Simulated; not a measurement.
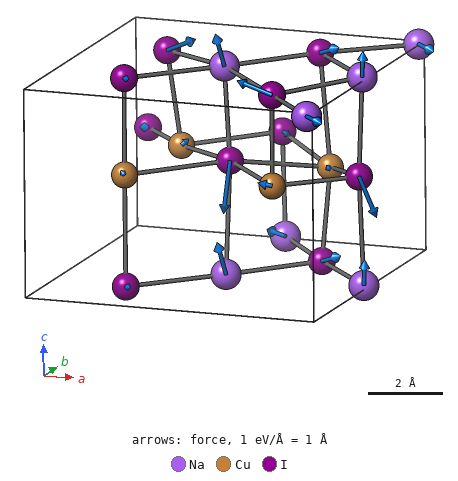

Starting geometry of crystalline NaCuI₂ (built on the CaCeN2-123 type type) with the computed forces as blue arrows. Style: ball-and-stick. Shown: the cell of the calculation, slightly off an axis.

Case: shaken.

Computed with an electronic-structure code, DFT, PBEsol, plane waves, PAW.

The input:
```yaml
crystal:
  lattice:
    - [8.4235504479, 0.016482191, 0.0379518587]
    - [0.016482191, 8.5742048164, -0.0957857876]
    - [0.0265789961, -0.0670820921, 5.9058503907]
  atoms:
    - { symbol: Na, position: [-0.0191193597, -0.000269107, -0.0156664277] }
    - { symbol: Cu, position: [0.2488553239, 0.2530017929, 0.5310864598] }
    - { symbol: I, position: [0.0435013342, -0.0106257982, 0.4808742092] }
    - { symbol: I, position: [0.2544809025, 0.2405527819, 0.0007514965] }
    - { symbol: Na, position: [-0.01640442, 0.4882898981, 0.00438274] }
    - { symbol: Cu, position: [0.2489498491, 0.759284878, 0.4978548869] }
    - { symbol: I, position: [-0.0208568211, 0.4644866159, 0.5348112768] }
    - { symbol: I, position: [0.2212057775, 0.710328101, -0.0319688175] }
    - { symbol: Na, position: [0.5195980376, -0.0161152759, 0.0148857975] }
    - { symbol: Cu, position: [0.7522179176, 0.2742660691, 0.5289958985] }
    - { symbol: I, position: [0.5081648146, -0.0071072529, 0.5139351239] }
    - { symbol: I, position: [0.7676443145, 0.2395460395, -0.0207755879] }
    - { symbol: Na, position: [0.5001033772, 0.5026920928, -0.0035184194] }
    - { symbol: Cu, position: [0.7677238395, 0.7511831308, 0.4563369523] }
    - { symbol: I, position: [0.5127983235, 0.5139356841, 0.5403586584] }
    - { symbol: I, position: [0.7379938561, 0.7465157397, 0.0033711006] }
kpoints:
  mp_grid: { grid: [2, 2, 4] }
hamiltonian:
  xc: pbesol
scf:
  occupations: { method: fermi_dirac, width: 0.05 }
relax:
  f_tol: 0.01
  cell: {}
  max_steps: 120
output:
  write_density: true
  write_potential: true
  elf: true
  volumetric_format: npy
```

Is this structure relaxed? If not, where do the atoms go?

It isn't relaxed: the largest force vector, on I15, is 1.52 eV/Å. The final displacements have little in common with the starting forces (cosine between the two patterns 0.22). The energy falls by 194 meV per atom in 30 accepted moves (36 points after the start). The largest force component goes from 1.5 to 0.0061 eV/Å. The pressure goes from 1.28 to 0.02 GPa. The line search rejected the trial steps at points 15, 19, 28, 32 of the run, counted from 0. At 2 points the geometry stayed and the basis and grid were re-selected for the new cell (energy shift of 3.1 meV per atom at most each time). Cu6 moves most relative to the cell: 1.86 Å along [1 2 2]. By element the largest moves are Cu 1.86 Å, I 1.49 Å, Na 1.25 Å. The drawn cell changes as follows: a 8.424 → 8.456 Å (+0.4 %), b 8.575 → 8.383 Å (−2.2 %), c 5.906 → 7.251 Å (+22.8 %), α 91.3° → 85.2°, β 89.5° → 89.3°, γ 89.8° → 91.9°; the volume changes by +20.0 %. Among the contacts that change: Cu6–I8 3.159 → 5.294 Å, Cu6–I15 3.070 → 5.066 Å, Cu10–I12 3.255 → 5.130 Å, Na9–I11 2.964 → 4.776 Å. New near contacts form: I11–Na13 (5.13 → 3.46 Å), I3–Na9 (4.84 → 3.48 Å), Na1–I11 (4.88 → 3.64 Å). Near contacts open: Cu10–I11 (3.18 → 4.29 Å), Cu10–I12 (3.26 → 5.13 Å), Cu14–I16 (3.24 → 4.87 Å), Cu2–I4 (3.13 → 4.82 Å). Among the angles between lasting bonds that change: Na1–I16–Na13 177.0° → 113.8°, I4–Na9–I11 90.4° → 148.1°, I3–Cu2–I15 171.2° → 116.6°. The space group stays P1 (No. 1). Cost: 7.9 min on 1 × NVIDIA H100 80GB HBM3 with 2 threads of AMD EPYC 7R13 Processor (Zen 3), with other jobs on the host, peak memory 1.4 GiB.
